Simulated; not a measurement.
# C2H8S2Si: an energy map over two coordinates, part 2 of 2

A grid of calculations on C₂H₈S₂Si, SMILES CSCS[SiH3], to see where the energy is lowest and how it rises around there.

RKS PBE0-D4/def2-SVP. The steps go on from the part before.

## (7) Energy over the grid

225 points were computed. Energies in eV, from the relaxed molecule at the same level:

```tsv
change of the bonds S2–C1, S2–C3, all alike (Å) ↓, angle C1–S2–C3 (carried through 180) (°) →	82.3	96.2	110.2	124.1	138.1	152.1	166.0	180.0	194.0	207.9	221.9	235.9	249.8	263.8	277.7
0.306	1.38	1.24	1.39	1.74	2.24	2.88	3.59	4.19	3.79	3.07	2.40	1.87	1.51	1.37	1.65
0.270	1.19	1.01	1.17	1.53	2.05	2.71	3.44	4.02	3.65	2.91	2.22	1.67	1.30	1.16	1.49
0.234	1.01	0.80	0.95	1.32	1.87	2.55	3.29	3.85	3.51	2.76	2.05	1.48	1.10	0.96	1.35
0.198	0.85	0.60	0.75	1.13	1.70	2.40	3.16	3.69	3.38	2.63	1.89	1.30	0.91	0.78	1.24
0.162	0.71	0.43	0.57	0.96	1.54	2.27	3.04	3.56	3.26	2.51	1.75	1.14	0.74	0.62	1.15
0.126	0.61	0.27	0.41	0.81	1.41	2.16	2.94	3.44	3.16	2.41	1.64	1.01	0.59	0.49	1.11
0.090	0.54	0.15	0.28	0.69	1.31	2.08	2.87	3.35	3.09	2.34	1.55	0.90	0.47	0.39	1.12
0.054	0.51	0.07	0.18	0.59	1.24	2.03	2.82	3.30	3.05	2.30	1.49	0.82	0.39	0.34	1.18
0.018	0.54	0.02	0.12	0.54	1.20	2.01	2.81	3.28	3.04	2.29	1.47	0.78	0.35	0.33	1.30
−0.018	0.62	0.03	0.11	0.54	1.21	2.04	2.85	3.31	3.08	2.34	1.49	0.79	0.36	0.37	1.51
−0.054	0.78	0.11	0.16	0.59	1.28	2.13	2.95	3.40	3.18	2.43	1.58	0.86	0.43	0.49	1.80
−0.090	1.02	0.25	0.27	0.71	1.41	2.28	3.11	3.56	3.35	2.60	1.72	1.00	0.58	0.69	2.20
−0.126	1.35	0.48	0.47	0.91	1.63	2.51	3.35	3.81	3.59	2.84	1.95	1.22	0.81	0.98	2.73
−0.162	1.80	0.82	0.77	1.20	1.93	2.84	3.69	4.15	3.94	3.18	2.28	1.53	1.14	1.39	3.40
−0.198	2.38	1.28	1.19	1.61	2.35	3.28	4.15	4.61	4.40	3.63	2.71	1.96	1.59	1.93	4.25
```

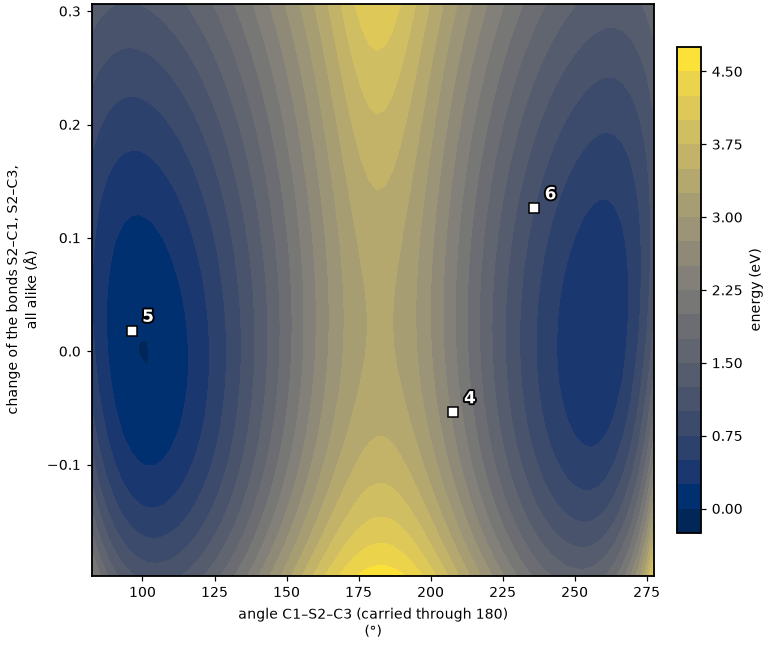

The map; numbers mark the steps of this session that print a point's run. The picture shows filled contours.

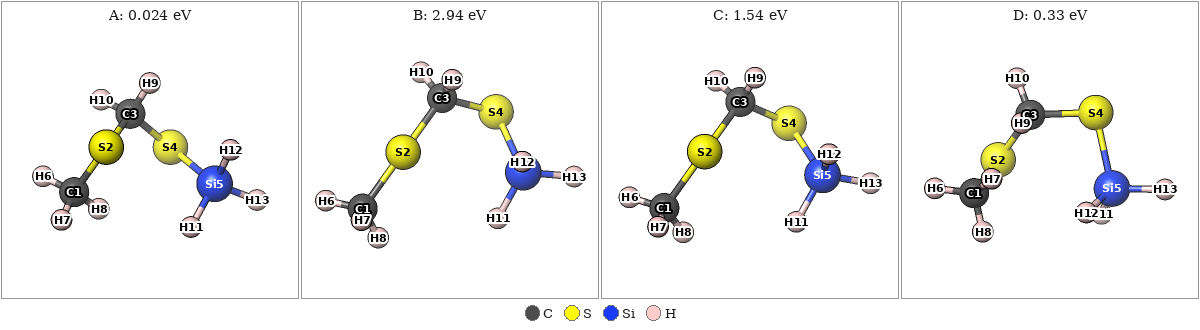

Structures on the grid, at one scale: A at (96.2°, 0.018 Å); B at (166.0°, 0.126 Å); C at (138.1°, 0.162 Å); D at (263.8°, 0.018 Å).

On the same grid, largest force on an atom (eV/Å):

| change of the bonds S2–C1, S2–C3, all alike (Å) ↓, angle C1–S2–C3 (carried through 180) (°) → | 82.3 | 96.2 | 110.2 | 124.1 | 138.1 | 152.1 | 166.0 | 180.0 | 194.0 | 207.9 | 221.9 | 235.9 | 249.8 | 263.8 | 277.7 |
| --- | --- | --- | --- | --- | --- | --- | --- | --- | --- | --- | --- | --- | --- | --- | --- |
| 0.306 | 5.4 | 4.2 | 2.7 | 2.1 | 2.3 | 2.5 | 3.2 | 1.5 | 3.3 | 2.6 | 2.2 | 2.1 | 2.3 | 3.9 | 5.1 |
| 0.270 | 5.2 | 4.1 | 2.5 | 2.2 | 2.3 | 2.6 | 3.3 | 1.4 | 3.3 | 2.8 | 2.2 | 2.2 | 2.1 | 3.7 | 5.0 |
| 0.234 | 5.0 | 3.8 | 2.2 | 2.1 | 2.3 | 2.8 | 3.4 | 1.3 | 3.4 | 3.1 | 2.3 | 2.1 | 2.0 | 3.5 | 4.8 |
| 0.198 | 4.8 | 3.6 | 2.0 | 2.1 | 2.4 | 3.0 | 3.5 | 1.1 | 3.4 | 3.4 | 2.3 | 2.1 | 1.9 | 3.2 | 4.5 |
| 0.162 | 4.4 | 3.2 | 1.8 | 2.1 | 2.4 | 3.3 | 3.6 | 1.0 | 3.4 | 3.7 | 2.4 | 2.0 | 1.8 | 2.8 | 4.1 |
| 0.126 | 4.0 | 2.8 | 1.7 | 2.0 | 2.4 | 3.7 | 3.7 | 0.9 | 3.5 | 4.0 | 2.8 | 1.9 | 1.6 | 2.4 | 3.6 |
| 0.090 | 3.4 | 2.2 | 1.4 | 1.9 | 2.8 | 4.0 | 3.8 | 0.7 | 3.5 | 4.3 | 3.2 | 1.8 | 1.4 | 1.8 | 3.1 |
| 0.054 | 2.8 | 1.6 | 1.2 | 1.8 | 3.4 | 4.4 | 3.9 | 0.7 | 3.6 | 4.7 | 3.8 | 2.1 | 1.1 | 1.2 | 2.4 |
| 0.018 | 2.2 | 0.8 | 0.9 | 2.4 | 4.0 | 4.8 | 4.1 | 0.9 | 3.8 | 5.1 | 4.3 | 2.8 | 1.1 | 0.4 | 2.4 |
| −0.018 | 2.7 | 0.6 | 1.6 | 3.2 | 4.6 | 5.3 | 4.3 | 1.2 | 4.0 | 5.6 | 5.0 | 3.6 | 2.0 | 0.8 | 3.0 |
| −0.054 | 3.3 | 1.3 | 2.6 | 4.1 | 5.4 | 5.9 | 4.5 | 1.8 | 4.2 | 6.2 | 5.8 | 4.5 | 3.0 | 1.6 | 3.9 |
| −0.090 | 4.2 | 2.5 | 3.8 | 5.2 | 6.3 | 6.6 | 4.8 | 2.6 | 4.5 | 6.8 | 6.7 | 5.5 | 4.1 | 2.9 | 5.0 |
| −0.126 | 5.3 | 4.0 | 5.2 | 6.4 | 7.4 | 7.3 | 5.2 | 3.6 | 4.9 | 7.6 | 7.7 | 6.7 | 5.5 | 4.5 | 6.4 |
| −0.162 | 6.6 | 5.8 | 6.8 | 7.9 | 8.5 | 8.2 | 5.6 | 4.7 | 5.4 | 8.4 | 8.8 | 8.1 | 7.1 | 6.3 | 8.0 |
| −0.198 | 8.2 | 8.0 | 8.7 | 9.5 | 9.9 | 9.2 | 6.5 | 6.1 | 6.4 | 9.4 | 10.2 | 9.8 | 9.0 | 8.4 | 10.0 |

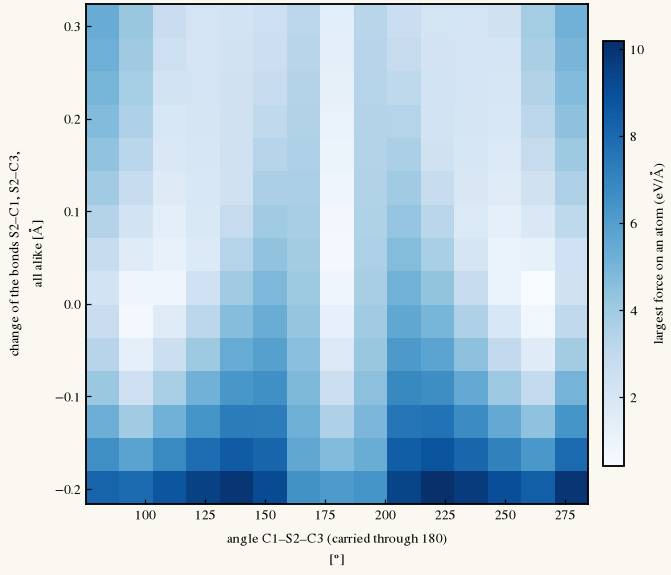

The largest force on an atom over the grid. In the figure: one coloured cell a grid point.

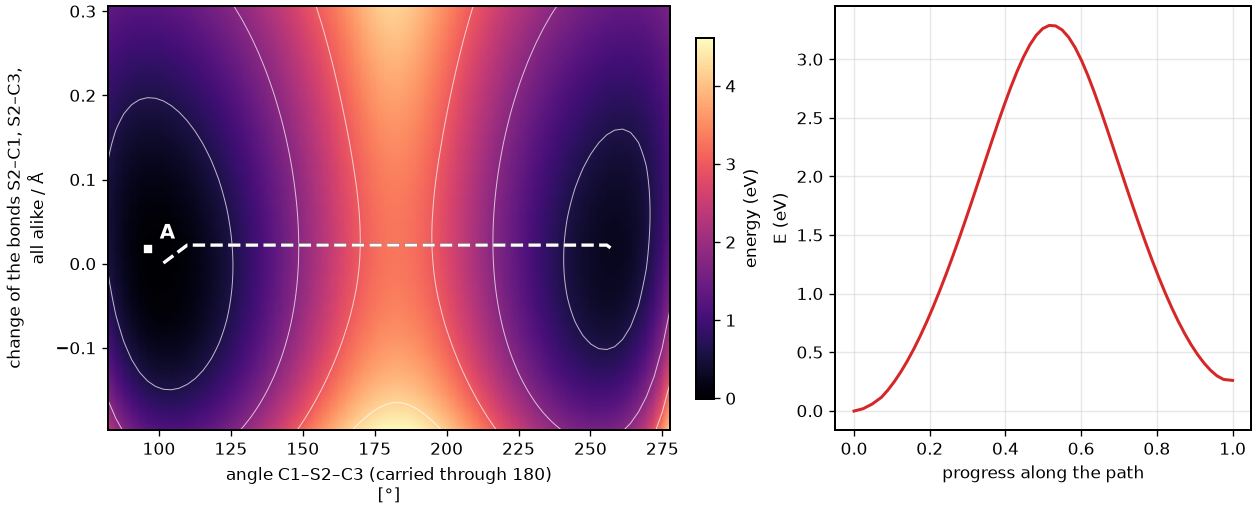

The easiest path on the interpolated surface, from A. In the figure: a smooth colour map, a line along the lowest path, the energy along the path at the right.

## (8) Results

What follows sums up all 2 parts.

```
                       quantity                                                                            value
                   lowest point                                                       (96.2°, 0.018 Å), 0.024 eV
         highest computed point                                     (180.0°, −0.198 Å), 4.59 eV above the lowest
largest force on an atom (eV/Å)  0.4 at (263.8°, 0.018 Å) to 10.2 at (221.9°, −0.198 Å); 0.8 at the lowest point
        time for the whole task                                                  24 min on 1 thread, shared host
```

What this shows: The lowest computed point is at (96.2°, 0.018 Å), 0.024 eV from the relaxed molecule at the same level. The grid is coarse, so the lowest point of the scanned range may lie between grid points; coordinates that were held can hide deeper minima. A higher local minimum lies near (263.8°, 0.018 Å) (0.30 eV above the lowest at that grid point). The highest computed point, (180.0°, −0.198 Å), lies 4.59 eV above the lowest. On the interpolated surface the easiest way out of the lowest well to the well at (263.8°, 0.018 Å) passes a barrier of about 3.3 eV. Round the minimum the valley is somewhat tilted: raising the first coordinate shifts the best value of the second coordinate downwards (coupling k₁₂/√(k₁₁k₂₂) about 0.2).

Hardware for the timed run behind this: one thread of AMD EPYC 7R43 (Zen 3). The machine was shared with other jobs. The program was a development build.
